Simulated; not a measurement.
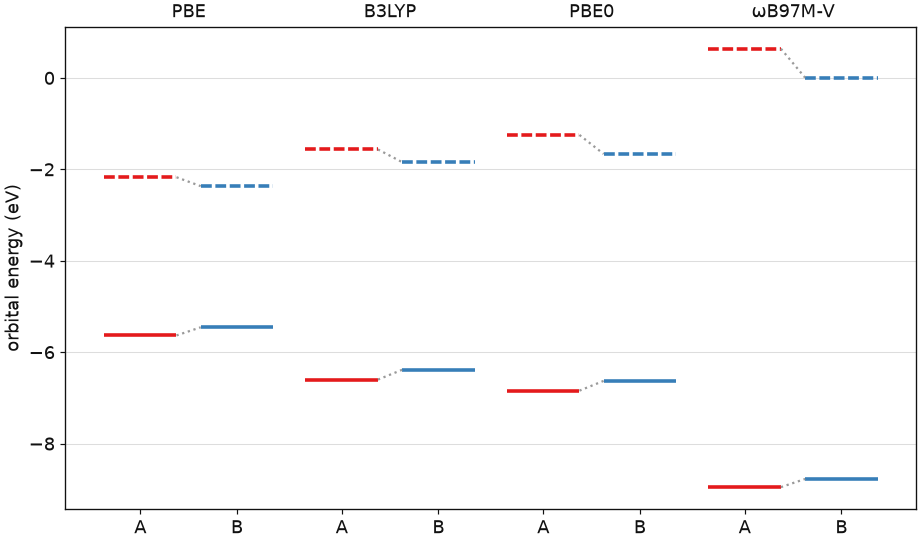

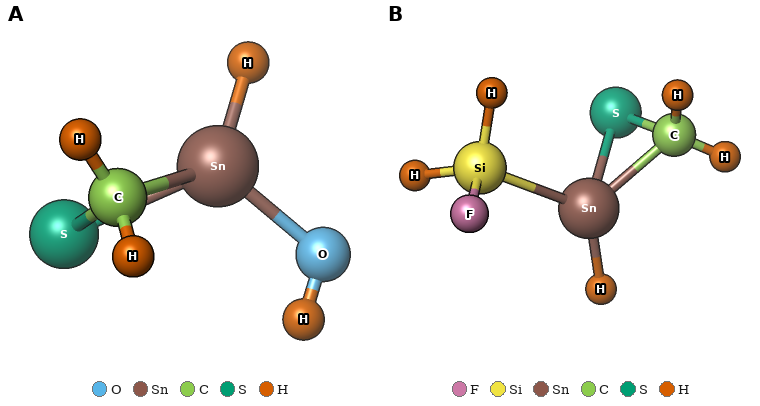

One change: A, CH₄OSSn (SMILES [OH][Sn@@H]1[CH2][S]1), becomes B, CH₅FSSiSn (SMILES F[SiH2][Sn@@H]1[CH2][S]1). OH on Sn is replaced by SiH₂F (bound through Si). HOMO (solid) and LUMO (dashed) computed in def2-TZVPP at PBE0-D4/def2-TZVP geometries, both minima by their frequencies, gas phase. Empty levels above zero depend strongly on the basis.

Question: What does the change do to HOMO and LUMO?

Answer: PBE: the HOMO rises by 0.18 eV, the LUMO falls by 0.19 eV, and the separation goes from 3.46 to 3.09 eV. B3LYP: the HOMO rises by 0.21 eV, the LUMO falls by 0.28 eV, and the separation goes from 5.04 to 4.54 eV. PBE0: the HOMO rises by 0.21 eV, the LUMO falls by 0.42 eV, and the separation goes from 5.59 to 4.96 eV. ωB97M-V: the HOMO rises by 0.18 eV, the LUMO falls by 0.63 eV, and the separation goes from 9.59 to 8.78 eV.

Question: Do the functionals agree on the effect?

Answer: They agree on the direction for both levels; the HOMO shift lies between 0.18 and 0.21 eV and the LUMO shift between −0.63 and −0.19 eV, while the separations themselves differ by up to 6.1 eV between functionals.

Caveats: core potentials past krypton; spin-orbit coupling is left out, and with Sn it can shift these values; one conformer of each flexible molecule.
